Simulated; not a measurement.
# CH5ClFPSi: energies of removing a hydrogen, by script

A script is to give energies of removing a hydrogen; the system is CH5ClFPSi. SMILES: C[Si](F)(P)Cl.

All numbers are computed with an electronic-structure code, driven from Python. Level of theory: CAM-B3LYP/def2-TZVP.

## Step 1: The structure

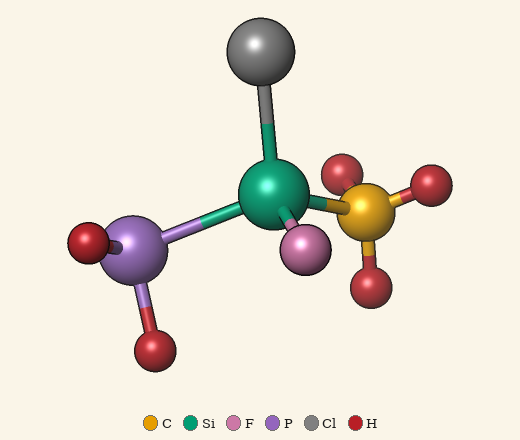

The starting structure, viewed from a chosen angle; carbon amber, silicon teal, fluorine pink, phosphorus purple, chlorine grey, hydrogen red.

No structure file is read: the coordinates are typed or built in the script.

## Step 2: The script

The input, bde_ch5clfpsi.py:

```python
"""X-H bond energies of CH5ClFPSi without relaxation."""

import dft as az
from ase import Atoms


def energy(molecule, charge=0, unpaired=0):
    calc = (
        molecule.calculation()
        .basis(gaussian="def2-TZVP")  # the orbital basis, by name
        .functional("cam_b3lyp")
    )
    if charge:
        calc = calc.charge(charge)
    if unpaired:
        calc = calc.spin("collinear", total=unpaired)
    return calc.run().report["free_energy_ev"]

def without(molecule, index):
    rest = az.Crystal.molecule()
    for i, site in enumerate(molecule.cartesian_sites):
        if i != index:
            rest = rest.atom(site.symbol, site.position_ang)
    return rest

atoms = Atoms(["C", "Si", "F", "P", "Cl", "H", "H", "H", "H", "H"], positions=[
    (-0.8832, -1.2466, 0.1611),
    (0.4649, -0.128, -0.3577),
    (1.7364, -0.5142, 0.4794),
    (0.0726, 2.011, 0.0334),
    (0.8641, -0.3752, -2.3666),
    (-0.7054, -2.2418, -0.031),
    (-1.1284, -1.0909, 1.2193),
    (-1.8071, -0.9472, -0.4112),
    (0.1758, 1.9726, 1.4813),
    (1.2933, 2.5092, -0.205),
])
geometry = az.Crystal.molecule_from_ase(atoms)

whole = energy(geometry, 0)
hydrogen = energy(az.Crystal.molecule().atom("H", (0, 0, 0)), 0, 1)
print(f"E(molecule) = {whole:.5f} eV, E(H) = {hydrogen:.5f} eV")
for index in [7, 9]:
    radical = energy(without(geometry, index), 0, 1)
    print(f"H{index}: homolysis {23.060548 * (radical + hydrogen - whole):.1f} kcal/mol")
    anion = energy(without(geometry, index), -1)
    print(f"H{index}: loss of a proton {23.060548 * (anion - whole):.1f} kcal/mol")
```

## Step 3: The input behind the calls

The engine receives this input (first run):

```yaml
crystal:
  periodic: [false, false, false]
  atoms:
    - { symbol: C, position_ang: [-0.8832, -1.2466, 0.1611] }
    - { symbol: Si, position_ang: [0.4649, -0.128, -0.3577] }
    - { symbol: F, position_ang: [1.7364, -0.5142, 0.4794] }
    - { symbol: P, position_ang: [0.0726, 2.011, 0.0334] }
    - { symbol: Cl, position_ang: [0.8641, -0.3752, -2.3666] }
    - { symbol: H, position_ang: [-0.7054, -2.2418, -0.031] }
    - { symbol: H, position_ang: [-1.1284, -1.0909, 1.2193] }
    - { symbol: H, position_ang: [-1.8071, -0.9472, -0.4112] }
    - { symbol: H, position_ang: [0.1758, 1.9726, 1.4813] }
    - { symbol: H, position_ang: [1.2933, 2.5092, -0.205] }
basis:
  gaussian:
    orbitals: def2-TZVP
hamiltonian:
  xc: cam_b3lyp
```

## Step 4: Launch

On the command line:

```bash
> python bde_ch5clfpsi.py
```

Output:

```text
E(molecule) = -33530.21894 eV, E(H) = -13.57334 eV
H7: homolysis 113.2 kcal/mol
H7: loss of a proton 391.8 kcal/mol
H9: homolysis 83.9 kcal/mol
H9: loss of a proton 355.0 kcal/mol
```

It took 37 s on 1 thread of Intel Xeon 6975P-C (Granite Rapids), shared host; peak memory 0.86 GiB.

## Step 5: What changed from run to run

The engine's inputs for some of the other runs:

Run 3, against run 1:

```diff
@@ -11 +10,0 @@
-    - { symbol: H, position_ang: [-1.8071, -0.9472, -0.4112] }
@@ -18,0 +18,3 @@
+magnetization:
+  spin_polarized: true
+  initial_magnetization: 1.0
```

Run 4, against run 1:

```diff
@@ -11 +10,0 @@
-    - { symbol: H, position_ang: [-1.8071, -0.9472, -0.4112] }
@@ -18,0 +18 @@
+total_charge: -1.0
```

Run 6, against run 1:

```diff
@@ -13 +12,0 @@
-    - { symbol: H, position_ang: [1.2933, 2.5092, -0.205] }
@@ -18,0 +18 @@
+total_charge: -1.0
```

## Step 6: What the script built

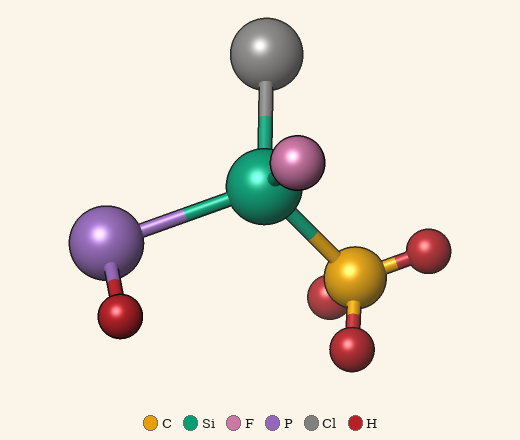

The system of run 6 as the script built it (9 atoms; carbon amber, silicon teal, fluorine pink, phosphorus purple, chlorine grey, hydrogen red).

## Step 7: The runs side by side

The 6 runs, in the order started:

```tsv
run	system	unpaired or total moment	energy (eV)	<S²>	SCF cycles	CPU time (s)
1	CH5ClFPSi	not set	-33530.2189	0.00	15	4.6
2	H	1	-13.5733	0.75	8	0.04
3	CH4ClFPSi	1	-33511.7357	0.75	23	11
4	CH4ClFPSi, charge -1	not set	-33513.2288	0.00	18	4.8
5	CH4ClFPSi	1	-33513.0070	0.76	22	11
6	CH4ClFPSi, charge -1	not set	-33514.8266	0.00	17	4.8
```

Totals carry meaning only in balanced differences at one level of theory.

## Step 8: Summary of results

```
                                              quantity                               value
weakest bond to hydrogen among those tried (homolysis)  H9 (counted from 0), 83.9 kcal/mol
            easiest loss of a proton among those tried                  H9, 355.0 kcal/mol
                                         runs compared                                   6
```

Atoms are numbered as in the script, from 0. The fragments aren't relaxed and zero-point energy is left out, so these aren't bond dissociation enthalpies. Losing a bare proton in the gas phase costs far more than homolysis, as charges must be parted. All 6 runs converged (8 to 23 cycles). Caveats:
- The geometry is a force-field or estimated start, not a minimum of this method, and the basis set is short of its limit. All parts are taken at fixed geometry, without zero-point energy.
- Anions want diffuse functions, which this basis lacks.
